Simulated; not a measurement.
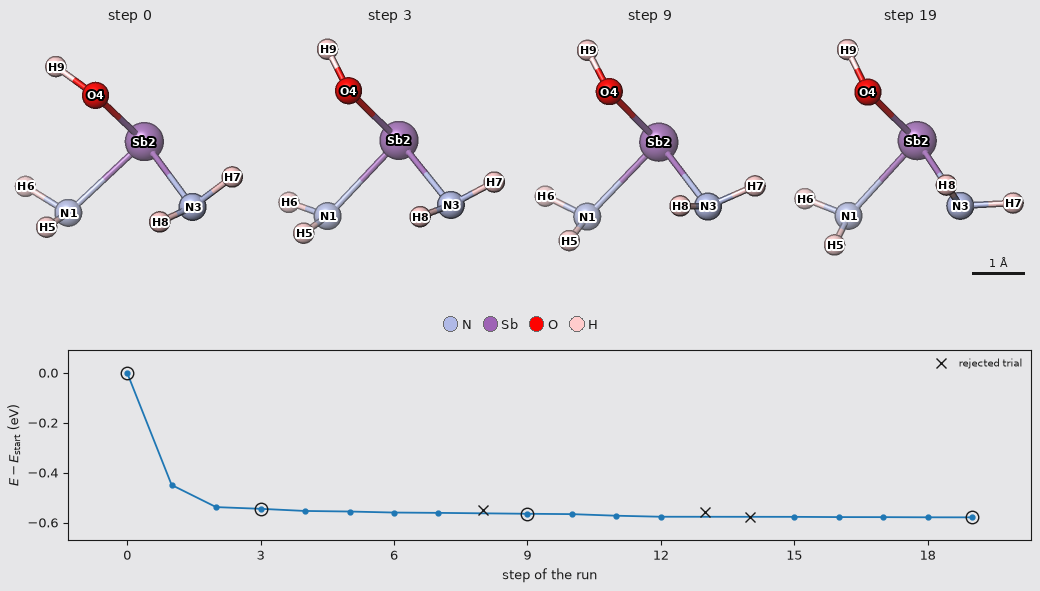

Frames of a relaxation of SbN2H5O (coarse preliminary run), marked on the history of the run. Style: ball-and-stick. Shown from a free direction.

The start comes from a force field.

These are results of RKS PBE-D4/def2-SVP, not measurements. Settings: force threshold 0.03 eV/Å; at most 200 steps.

What happens along the run?

H8 moves most after the best rigid fit: 0.81 Å. By element the largest moves are H 0.81 Å, N 0.27 Å, O 0.23 Å, Sb 0.16 Å. Some distances before and after: N1–H6 1.115 → 1.029 Å, Sb2–O4 1.958 → 2.043 Å, O4–H9 1.057 → 0.976 Å, N3–H8 0.981 → 1.033 Å. Bond angles that change, for instance: N1–Sb2–O4 93.3° → 102.8°, Sb2–N1–H6 106.9° → 115.2°, H5–N1–H6 103.8° → 109.1°. Among other motions, groups turn about Sb2–N3 by about 50°, Sb2–O4 by about 25°. After 16 accepted moves (19 points after the start) the energy has fallen by 0.579 eV. Largest force component: 3.3 eV/Å at the start, 0.018 eV/Å at the end. The line search rejected the trial steps at points 8, 13, 14 of the run, counted from 0. The forces were under the threshold at step 15 (counted from 0), but the run went on from there. From step 0 to 3: H9 moves most (0.45 Å), energy −0.545 eV. From step 3 to 9: H8 moves most (0.25 Å), energy −0.020 eV. From step 9 to 19: H8 moves most (0.44 Å), energy −0.014 eV.

Cost: the run behind this (9 atoms in its input) took 13 s (wall time) on 4 threads of Intel Xeon Platinum 8488C. Command: `dft run in.yaml --threads 4 --pin off --events-out ev --progress --plain --max-ram 10444MiB`. The host was shared with other jobs. The program was a development build.
